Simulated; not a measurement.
# States layer by layer in S/Li(100)

The density of states of S/Li(100), projected onto the atoms of each layer (RPBE, 5 × 5 k-points in the plane). Symbols along the top name the layers, the dashed line is the Fermi level. The brightest or darkest 1 % of values share one colour.

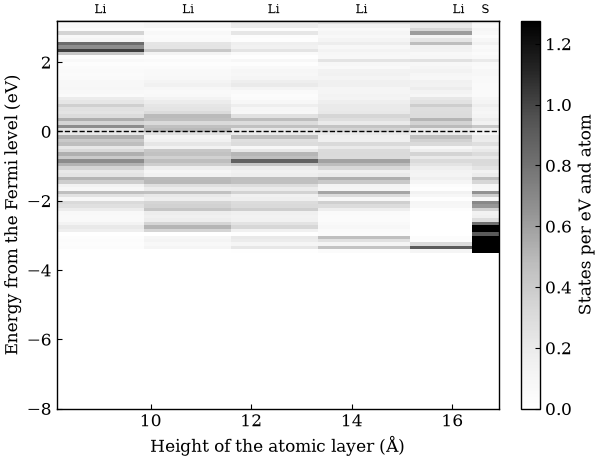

The filled S states in this window gather around −3.1 eV: 88 % of them lie within 0.75 eV of it. Within 1 eV of the Fermi level the Li layer at 9.0 Å has the most states, 0.39 per eV and atom, and the S layer at 16.7 Å (one atom a cell, where full layers have four) the fewest, 0.19. There is one S atom to 48.7 Å² of surface. S sits on the upper face alone, in hollows; whether it would rather sit elsewhere isn't told here. The lower face is bare. Only some of the empty bands were computed, so the map stops below the last of them and may lack states near its top.

The run (relaxation of atoms and DOS, RPBE, Li20S, 21 atoms, k-mesh 5×5×1, cutoff 420 eV) took 3 min on 4 threads of Arm Neoverse V2, shared host.
